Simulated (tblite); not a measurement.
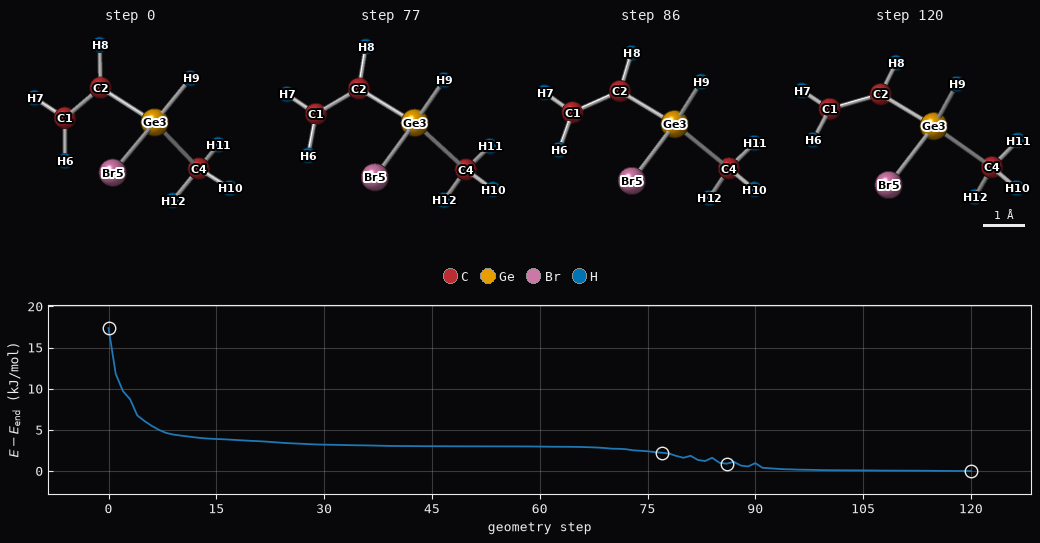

Frames of a relaxation of C$_{3}$H$_{7}$BrGe, marked on the history of the run. The picture is a ball-and-stick view, seen from a free direction.

Theory: GFN2-xTB geometry optimisation, gas phase in tblite 0.8.0. 

Describe the path.

Answer. The atom that moves furthest after the best rigid fit is H6 (1.28 Å). By element the largest moves are H 1.28 Å, Br 0.57 Å, C 0.53 Å, Ge 0.19 Å. Among the contacts that change: Ge3–C4 1.929 → 1.981 Å, Ge3–Br5 2.332 → 2.292 Å, C4–H12 1.124 → 1.088 Å, C2–Ge3 1.935 → 1.965 Å. Among the angles between lasting bonds that change: Br5–Ge3–H9 109.7° → 104.3°, C1–C2–Ge3 119.6° → 124.7°, C2–Ge3–C4 109.8° → 114.6°. Among other motions, groups turn about C2–Ge3 by about 55°. Over 120 geometry steps the energy falls by 17.4 kJ/mol. From step 0 to 77: H6 moves most (0.52 Å), energy −15.2 kJ/mol. From step 77 to 86: H6 moves most (0.38 Å), energy −1.33 kJ/mol. From step 86 to 120: H6 moves most (0.41 Å), energy −0.90 kJ/mol.

| step | E − E(0), kJ/mol |
| --- | --- |
| 0 | 0.00 |
| 1 | -5.57 |
| 2 | -7.66 |
| 3 | -8.65 |
| 4 | -10.62 |
| 5 | -11.30 |
| 6 | -11.88 |
| 7 | -12.37 |
| 8 | -12.74 |
| 9 | -12.94 |
| 10 | -13.06 |
| 16 | -13.52 |
| 22 | -13.81 |
| 27 | -14.07 |
| 33 | -14.22 |
| 39 | -14.32 |
| 45 | -14.36 |
| 51 | -14.38 |
| 56 | -14.38 |
| 62 | -14.42 |
| 68 | -14.52 |
| 74 | -14.91 |
| 79 | -15.54 |
| 85 | -16.37 |
| 91 | -16.98 |
| 97 | -17.22 |
| 103 | -17.29 |
| 108 | -17.32 |
| 114 | -17.34 |
| 120 | -17.38 |

Cost: the GFN2-xTB geometry optimisation behind this (12 atoms in its input) needed 1.1 s of wall time on one thread of Arm Neoverse N1, with a peak memory of 0.18 GiB. The host was shared with other jobs.
